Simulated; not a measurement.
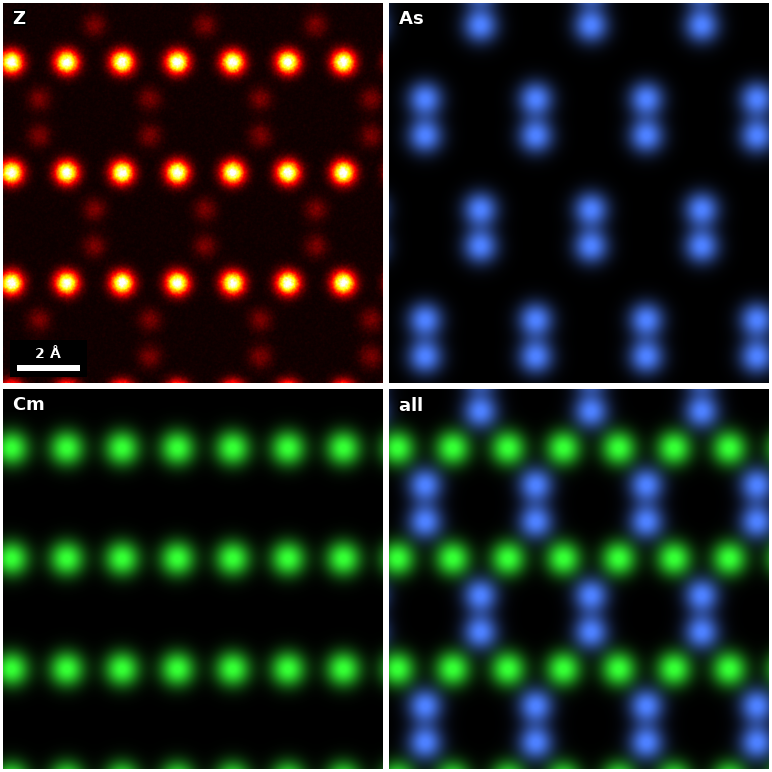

A crystal along [101]. Panel Z: The image is simulated as a sum over atoms of Z^1.8, blurred by a 0.60 Å probe (no channelling). Shot noise was added. The other panels are simulated element maps (the number of atoms of one element along the beam, blurred by 0.9 Å; each on its own scale, no channelling); the last overlays them.

Describe the distribution of the elements over the columns.

Answer. The projected cell (3.54 × 3.95 Å, 117°) holds 4 columns: 2 of Cm and 2 of As. No column is shared by two of the mapped elements. The brightest columns of the Z-contrast image hold Cm.

The crystal is CmAs (P6_3/mmc, No. 194). Atomic positions: the geometry relaxed at fixed volume with DFT PBEsol, scalar-relativistic, plane waves, PAW; the starting structure was generated, so it need not be a known form of this composition.

Time and hardware: a run of the PBEsol fixed-volume relaxation behind this (4 atoms in its input) needed 54 s on 4 threads of Arm Neoverse N1, with a peak memory of 0.78 GiB. The host was shared, so the time is rough. The program was a development build.
